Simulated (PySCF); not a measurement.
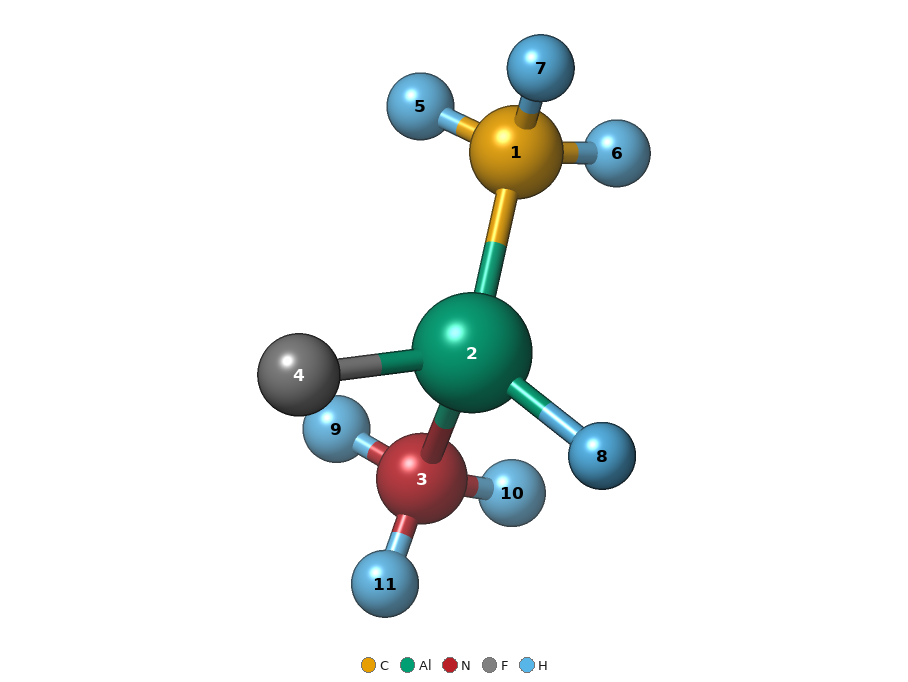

The atoms are numbered. The geometry was computed by an optimisation with PBE0-D3(BJ)/def2-SVP. No frequency run is at hand to confirm it as a minimum.

### Describe the coordination of atom 1.

C1 has 4 neighbours (Al2 at 1.96, H5 at 1.10, H6 at 1.10, H7 at 1.10 Å); the arrangement is tetrahedral.

### How are the neighbours of atom 3 arranged?

N3 has 4 neighbours (Al2 at 2.06, H9 at 1.02, H10 at 1.02, H11 at 1.02 Å); the arrangement is tetrahedral.

Run time: the PBE0-D3(BJ)/def2-SVP geometry optimisation behind this (11 atoms in its input) needed 32 s of wall time on one thread of Arm Neoverse N1, with a peak memory of 0.39 GiB. The host was shared with other jobs.
